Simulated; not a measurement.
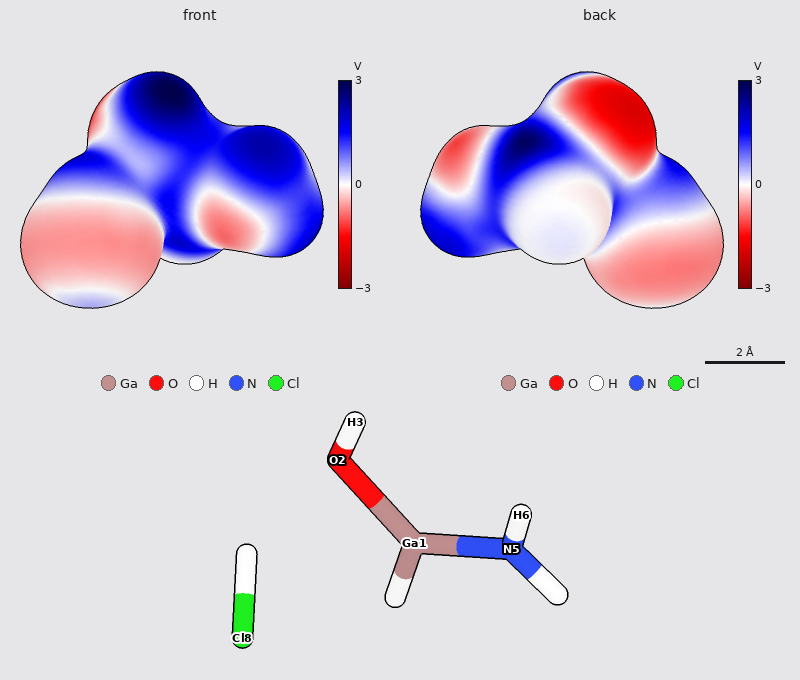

*GaH4NO···HCl. The electrostatic potential painted on the density surface at 0.004 e/bohr³, seen from the front and from behind; red is negative and blue positive. The bare structure is drawn below in the same view.*

Not at a stationary point (largest force 1.0 eV/Å).

All numbers below come from an electronic-structure code, RKS B3LYP-D4/def2-SVP.

The calculation's input:

```
crystal:
  periodic: [false, false, false]
  atoms:
    - { symbol: Ga, position_ang: [0.0, 0.0, 0.0] }
    - { symbol: O, position_ang: [0.0, 0.0, 2.14] }
    - { symbol: H, position_ang: [-0.9095, -0.2814, 2.4771] }
    - { symbol: H, position_ang: [1.3596, 0.0, -0.785] }
    - { symbol: "N", position_ang: [-1.6714, 0.0, -0.965] }
    - { symbol: H, position_ang: [-2.3403, -0.8164, -0.8664] }
    - { symbol: H, position_ang: [-1.9204, 0.8164, -1.5936] }
    - { symbol: Cl, position_ang: [0.1138, 2.4077, 0.8009] }
    - { symbol: H, position_ang: [0.0599, 1.267, 1.9489] }
basis:
  gaussian: { orbitals: def2-SVP }
hamiltonian:
  xc: b3lyp
  dispersion: d4
relax:
  f_tol: 0.15
  max_steps: 25
  restrain:
    - { distance: [0, 7], at: 3.44, k: 30.0 }
    - { distance: [8, 1], at: 2.21, k: 30.0 }
    - { distance: [0, 1], at: 1.79, k: 30.0 }
    - { distance: [8, 7], at: 1.37, k: 30.0 }
output:
  orbitals: {}
```

Launched as:

```sh
dft run input.yaml --threads 2 --pin off --max-ram 3072MiB --backend cpu --events-out ev --progress --plain --runs-dir out
```

The fields are those of the run's last geometry, not of the input's.

Q: Describe the electrostatic potential map.

A: The most negative region (about −1.8 V, or −42 kcal/mol for a unit charge) lies over O2, the most positive (about +2.9 V, or +67 kcal/mol for a unit charge) over H3. Cl8 shows a σ-hole: about +0.4 V, or +9 kcal/mol for a unit charge at the tip opposite its bond, against about −0.6 V, or −14 kcal/mol for a unit charge on its flanks. O2 is a likely acceptor of a hydrogen bond.

Cost: the B3LYP-D4/def2-SVP relaxation behind this (9 atoms in its input) took 30 s (wall time) on 2 threads of AMD EPYC 7R43 (Zen 3), with a peak memory of 0.25 GiB. The host was shared, so the time is rough. The program was a development build.
